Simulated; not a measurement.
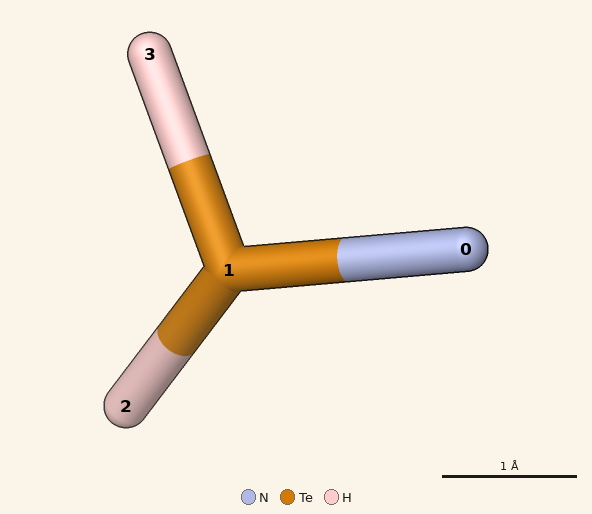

Starting geometry of the run. Atoms are numbered from 0, in the order of the input.

The calculation was set up as follows.

```yaml
crystal:
  periodic: [false, false, false]
  atoms:
    - {symbol: N, position_ang: [0.132241, -0.888492, 0.738858]}
    - {symbol: Te, position_ang: [0.758293, 0.508389, -0.528053]}
    - {symbol: H, position_ang: [2.217591, 1.057488, -1.180002]}
    - {symbol: H, position_ang: [-0.362653, 1.808069, -0.381990]}
basis:
  gaussian: {orbitals: def2-SVPD}
total_charge: -1
hamiltonian: {xc: pbe, dispersion: d4}
relax: {f_tol: 0.03, max_steps: 250}
```

Command:

```sh
dft run in.yaml --threads 2 --pin off --events-out ev --progress --plain --max-ram 4352MiB
```

Result (its end):

```
683 factors; their error is unknown
mean field -8809.44780117 eV, -323.7412354349 hartree, gradient 1.3e-5 eV, S^2 0.000000; 1 other end points of the search recorded, 0 dependent functions left out
the calculation of the forces begins
reference -8809.44786265 eV, -323.7412376942 hartree; 17, 17 occupied and 54, 54 virtual orbitals, 683 factors
Total energy: -8809.53170337 eV, -323.7443187838 hartree
Atom 0 at     0.345706    -0.886677     0.789035 Å, force     0.011043    -0.006352     0.014008 eV/Å
Atom 1 at     0.450326     0.224733    -0.737320 Å, force    -0.003301    -0.009122    -0.027017 eV/Å
Atom 2 at     2.075277     1.158252    -0.942072 Å, force    -0.012630    -0.003265     0.013518 eV/Å
Atom 3 at    -0.125836     1.989146    -0.460830 Å, force     0.004888     0.018740    -0.000508 eV/Å
Dipole moment:    -0.109160     0.142418    -0.746400 e Å
```

Time and hardware: the calculation behind this (4 atoms in its input) needed 6 s on 2 threads of Arm Neoverse V1. The host was shared, and the program was a development build.
